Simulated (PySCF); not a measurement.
# Two runs on Si₂H₅Cl

System: Si₂H₅Cl.
Method of the first run: RKS r2SCAN-D4/def2-TZVPP, density fitting (PySCF 2.14.0).

The geometry comes from this level: PBE0-D4/def2-TZVP. Text and figures count atoms from 1; the logs count them from 0 in places.

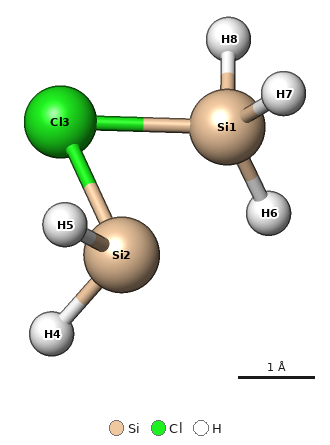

Fig. 1: The input geometry (ball-and-stick view, seen at a tilt; atoms are numbered from 1 in the order of the input).

## Input, the first run
```python
import json, numpy as np
from pyscf import gto, scf, dft, mp, cc
EV, BOHR = 27.211386245988, 0.529177210903
mol = gto.M(atom="""
Si -0.404149 -0.238365 1.133129
Si 0.040241 0.625348 -1.343177
Cl 1.287824 -0.942091 -0.111186
H -0.108299 -0.237987 -2.567583
H 1.220649 1.470931 -1.740980
H -1.743227 -0.712533 0.720468
H -0.293695 1.149211 1.633505
H 0.000555 -1.114613 2.275924
""", basis="def2-tzvpp", charge=0, spin=0, max_memory=8670, verbose=0)
def mean_field(mol, dm=None):
    mf = dft.RKS(mol, xc="r2scan").density_fit()
    mf.conv_tol = 1e-9; mf.grids.level = 4
    mf.kernel(dm0=dm)
    if not mf.converged: mf = mf.newton().run(mf.mo_coeff, mf.mo_occ)
    assert mf.converged
    return mf
def d4(mol):
    from pyscf.dispersion.dftd4 import DFTD4Dispersion
    real = gto.M(atom=[(mol.atom_pure_symbol(i), mol.atom_coord(i)) for i in range(8)], unit='B', charge=mol.charge, spin=None, basis='def2-svp', verbose=0)
    r = DFTD4Dispersion(real, xc="r2scan", atm=True).get_dispersion(grad=True); return r["energy"], r["gradient"]
def energy_and_gradient(mol, dm=None):
    mf = mean_field(mol, dm); e, g = d4(mol)
    return mf, (mf.e_tot + e) * EV, (mf.nuc_grad_method().kernel()[:8] + g) * EV / BOHR
out = {}
mf = mean_field(mol); e = d4(mol)[0]
out.update(energy=(mf.e_tot + e) * EV, converged=True, dispersion=e * EV)
out['s2'] = mf.spin_square()[0]; out['nelec'] = mol.nelec
print(f"Total energy {out['energy']:.6f} eV, <S^2> {out['s2']:.4f}")
json.dump(out, open("out.json", "w"), default=float)
```

Launched with:
```bash
OMP_NUM_THREADS=4 python run.py
```

Hardware: 4 threads of Arm Neoverse N1, 23 GiB of memory available, shared host.

## Output (the first run)
```
Total energy -28356.855602 eV, <S^2> 0.0000
```

The input of the second run differs as follows (lines with − go, lines with + come):
```diff
-Si -0.404149 -0.238365 1.133129
-Si 0.040241 0.625348 -1.343177
-Cl 1.287824 -0.942091 -0.111186
-H -0.108299 -0.237987 -2.567583
-H 1.220649 1.470931 -1.740980
-H -1.743227 -0.712533 0.720468
-H -0.293695 1.149211 1.633505
-H 0.000555 -1.114613 2.275924
+Si -0.394170 -0.350319 1.345838
+Si -0.045027 0.816664 -1.603546
+Cl 1.080248 -0.793647 -0.086961
+H 0.041857 -0.227992 -2.701939
+H 1.317596 1.415723 -1.903496
+H -1.698899 -0.744238 0.784296
+H -0.282824 1.081779 1.676680
+H -0.023332 -1.203262 2.502773
```

Predict how the results change.

With the same method and basis, the second run lies 1.1 kcal/mol lower.

## Output (the second run)
```
Total energy -28356.901467 eV, <S^2> 0.0000
```

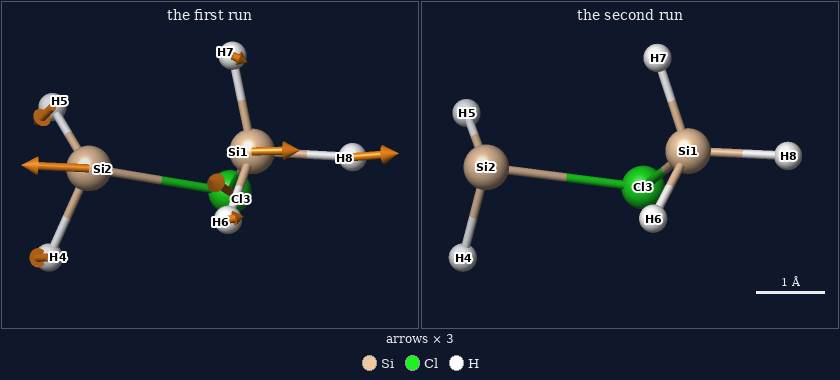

Fig. 2: The two input geometries at one scale (ball-and-stick view, seen at a tilt). The orange arrows on the first give the shifts of the atoms after the best rigid fit, magnified 3 times. Si2 moves most after the best rigid fit: 0.34 Å. Largest moves by element: Si 0.34 Å, Cl 0.26 Å, H 0.24 Å. Among the contacts that change: Si2–Cl3 2.352 → 2.482 Å, Si1–Cl3 2.215 → 2.103 Å, Si2–H4 1.506 → 1.518 Å, Si1–H8 1.496 → 1.484 Å.

## The two runs side by side

| quantity | the first run | the second run |
| --- | --- | --- |
| outcome | converged | converged |
| total energy (hartree) | −1042.095222 | −1042.096908 |
| basis functions | 196 | 196 |
| wall time (shared host) | 29 s | 29 s |
